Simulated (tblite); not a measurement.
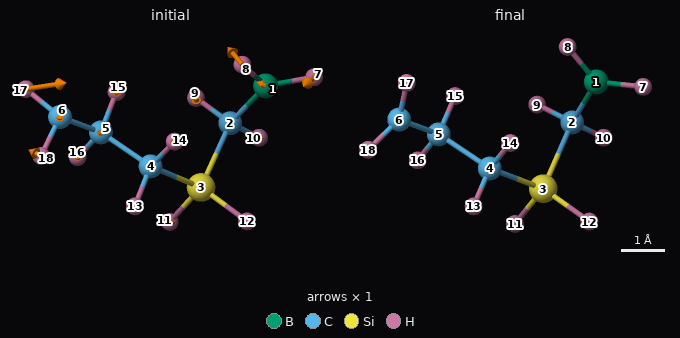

The structure of C4H12BSi (multiplicity 2) before (left) and after (right) a relaxation, at one scale. The orange arrows give the displacements, at their true length.

Style: ball-and-stick. Shown at a tilt.

The calculation used GFN2-xTB geometry optimisation, gas phase in tblite. 

Summarise the run.

Answer. The atom that moves furthest after the best rigid fit is H17 (1.30 Å). Largest moves by element: H 1.30 Å, B 0.24 Å, C 0.14 Å, Si 0.06 Å. Some distances before and after: C5–C6 1.521 → 1.468 Å, B1–C2 1.594 → 1.546 Å, C2–Si3 1.875 → 1.921 Å, C4–C5 1.513 → 1.552 Å. Among the angles between lasting bonds that change: C5–C6–H18 110.1° → 120.4°, C5–C6–H17 110.5° → 120.3°, H17–C6–H18 109.7° → 117.9°. Among other motions, groups turn about B1–C2 by about 30°. The energy falls by 0.526 eV in 129 geometry steps. The run took 0.71 s on 1 thread of Arm Neoverse V2 (shared host).
